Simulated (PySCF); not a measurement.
# C2HO (SMILES [CH]=C=O): UB3LYP/STO-3G

Aim: the vertical doublet–quartet gap of C2HO at UB3LYP/STO-3G, from 2 runs. The job is set up through a Python script.

Program for the calculation: PySCF 2.14.0.

8 further runs of the same task are left out: 1 that didn't finish, 7 set aside as unsound or not needed.

**1. The molecule**

C2HO has 4 atoms, charge 0, and is taken as a doublet. As SMILES, `[CH]=C=O`. The shape is that of a GFN2-xTB optimisation.

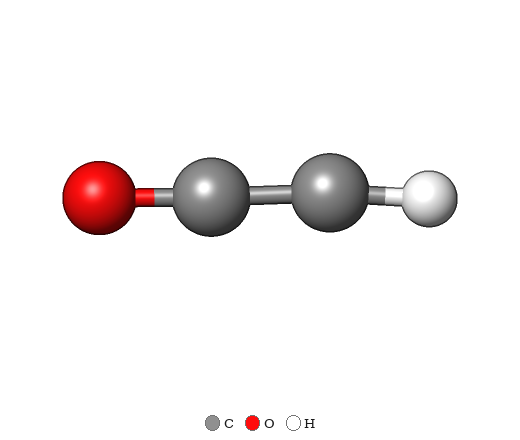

Viewed from a chosen angle; carbon grey, oxygen red, hydrogen white.

**2. A single-point energy at UB3LYP/STO-3G**

Input file input.xyz:

```xyz
4
C2HO
C     -0.171760     0.572650    -0.276810
C      0.131610    -0.508290     0.271360
O      0.396050    -1.519020     0.814760
H     -0.355890     1.454670    -0.809310
```

Input file input.py:

```python
# [CH]=C=O
from pyscf import gto, dft

mol = gto.M(
    atom='input.xyz',
    max_memory=1860,
    basis='sto-3g',
    spin=1,
    verbose=3,
)

mf = dft.UKS(mol)
mf.xc = 'b3lyp'
mf.grids.level = 5
mf.conv_tol = 1e-10
mf.kernel()
if not mf.converged:
    mf = mf.newton().run(mf.mo_coeff, mf.mo_occ)

etot = mf.e_tot
print(f'total energy: {etot:.8f} hartree')
```

The run is started by

```console
$ OMP_NUM_THREADS=1 python input.py
```

The log of the run:

```text
converged SCF energy = -149.887968799605  <S^2> = 0.76630161  2S+1 = 2.0162357
total energy: -149.88796880 hartree
```

It took 6 s on 1 thread of Intel Xeon Platinum 8259CL at 2.50GHz (Skylake/Cascade Lake), shared host; peak memory 0.19 GiB.

**3. The quartet, same level**

Input file run.py:

```python
from pyscf import gto, dft

system = gto.Mole()
system.atom = '''
C     -0.324579     1.082152    -0.523095
C      0.248707    -0.960529     0.512796
O      0.748426    -2.870532     1.539673
H     -0.672535     2.748928    -1.529374
'''
system.verbose = 3
system.basis = 'sto-3g'
system.spin = 3
system.max_memory = 1860
system.unit = 'bohr'
system.build()

mf = dft.UKS(system, xc='b3lyp')
mf.grids.level = 5
mf.conv_tol = 1e-10
mf.kernel()
if not mf.converged:
    mf = mf.newton().run(mf.mo_coeff, mf.mo_occ)

e_final = mf.e_tot
print('E = %.10f Eh' % e_final)
```

The run is started by

```console
$ OMP_NUM_THREADS=1 python run.py
```

The log of the run:

```text
WARN: HOMO 0.125078937935202 >= LUMO -0.206433109474654

WARN: HOMO 0.111997225965243 >= LUMO -0.0387319371762356

WARN: HOMO 0.0815222715202428 >= LUMO -0.0475074992335967

WARN: HOMO 0.0815411610504078 >= LUMO -0.050943776306672

WARN: HOMO 0.0790621687155784 >= LUMO -0.0464713703090238

WARN: HOMO 0.0805125617063576 >= LUMO -0.0448374050697948

WARN: HOMO 0.0801753293962335 >= LUMO -0.0449989320834607

WARN: HOMO 0.0801913097522706 >= LUMO -0.044982079958342

WARN: HOMO 0.0801892833718565 >= LUMO -0.0449793944861629

WARN: HOMO 0.0801904792038928 >= LUMO -0.0449775920553739

WARN: HOMO 0.0801904857871123 >= LUMO -0.0449776616903217

WARN: HOMO 0.0801904984570754 >= LUMO -0.0449776707630587

WARN: HOMO 0.0801905204760263 >= LUMO -0.0449776482075217

WARN: HOMO 0.080190153348362 >= LUMO -0.0449777573263459

WARN: HOMO 0.0801905020578009 >= LUMO -0.0449775791217513

WARN: HOMO 0.0801905316567859 >= LUMO -0.0449776149627819

WARN: HOMO 0.0801904910626763 >= LUMO -0.0449776295687703

converged SCF energy = -149.668967333879  <S^2> = 3.7686782  2S+1 = 4.0093282
E = -149.6689673339 Eh
```

Run time: 7.5 s. Hardware: 1 thread of Intel Xeon Platinum 8259CL at 2.50GHz (Skylake/Cascade Lake), shared host; peak memory 0.19 GiB.

**4. What came out**

At UB3LYP/STO-3G:

```
                                        quantity          value
                           doublet: total energy  -149.88797 Eh
                          doublet: dipole moment         1.20 D
     doublet: HOMO energy (highest over α and β)       -4.08 eV
      doublet: LUMO energy (lowest over α and β)       -1.47 eV
                                   doublet: ⟨S²⟩          0.766
                           quartet: total energy  -149.66897 Eh
                          quartet: dipole moment         1.51 D
                                   quartet: ⟨S²⟩          3.769
vertical energy of the quartet above the doublet       5.959 eV
```

**Reading.** At this shape the quartet lies 5.96 eV (137 kcal/mol) above the doublet. In a minimal basis such a difference can be off by several eV, whatever the method.
